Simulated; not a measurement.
# Abstraction of Br: CH2Br2 + CF3 → CH2Br + CBrF3

Species: CH2Br2 (dibromomethane) `BrCBr`, singlet; CF3 (trifluoromethyl radical) `F[C](F)F`, doublet; CH2Br `[CH2]Br`, doublet; CBrF3 (bromofluoroform) `FC(F)(F)Br`, singlet. A radical takes Br: the energy is the difference in strength between two C–Br bonds in different surroundings.

Shapes, held fixed at every level: PBE0-D4/def2-TZVP. Programs: an electronic-structure code. The zero-point and thermal change to 298 K, harmonic and unscaled (PBE0-D4/def2-TZVP), is -7.7 kJ/mol.

```tsv
level	kind	ΔH(298 K) (kJ/mol)	less CCSD(T)/def2-TZVPP	core time (sum over the molecules)
r2SCAN-D4/def2-TZVPP	meta-GGA	-27.1	-7.2	38 s
B3LYP-D4/def2-TZVPP	global hybrid	-18.4	+1.5	28 s
r2SCAN0-D4/def2-TZVPP	global hybrid	-23.9	-4.0	40 s
wB97M-V/def2-TZVPP	range-separated hybrid	-27.4	-7.5	79 s
wB97X-V/def2-TZVPP	range-separated hybrid	-21.9	-2.0	56 s
B2PLYP/def2-TZVPP	double hybrid	-17.0	+2.9	39 s
CCSD(T)/def2-SVP	coupled cluster or CI	-22.2	-2.3	27 s
CCSD(T)/def2-TZVPP	coupled cluster or CI	-19.9	0.0	2.3 min
```

The highest level, CCSD(T)/def2-TZVPP, gives ΔH(298 K) = -19.9 kJ/mol; the levels span -27.4 to -17.0. The column of differences is taken from that level and isn't an error. No measured value is set beside it here. Open shells run unrestricted. Relativity is left out for Br. Outer-core shells of Br are correlated in most correlated rows, in sets that cover them unevenly. Core time is wall time times threads, on shared x86 and Arm servers, and rough.

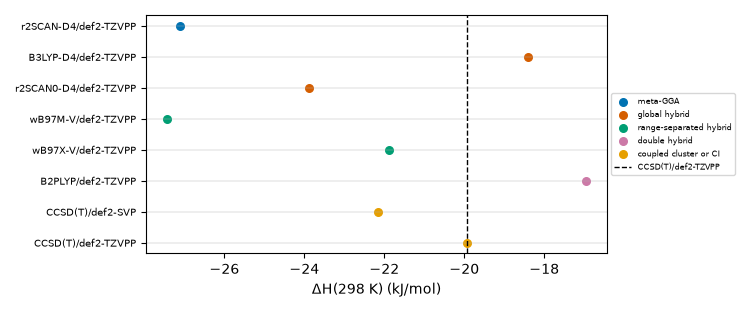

The values of the table, level by level.

Run times: 36 timed runs behind this (inputs of 4 to 5 atoms) needed 1.4 to 27 s of wall time each (median 3.5 s), on 2 to 4 threads of Arm Neoverse V1 or Arm Neoverse V2 (where recorded). Of these: CCSD(T)/def2-SVP single point (4 runs), 1.4 to 2.5 s each; PBE0-D4/def2-TZVP vibrational analysis (4 runs), 20 to 27 s each. Each time covers all that its run computed. Some hosts were shared with other jobs. The program was a development build.
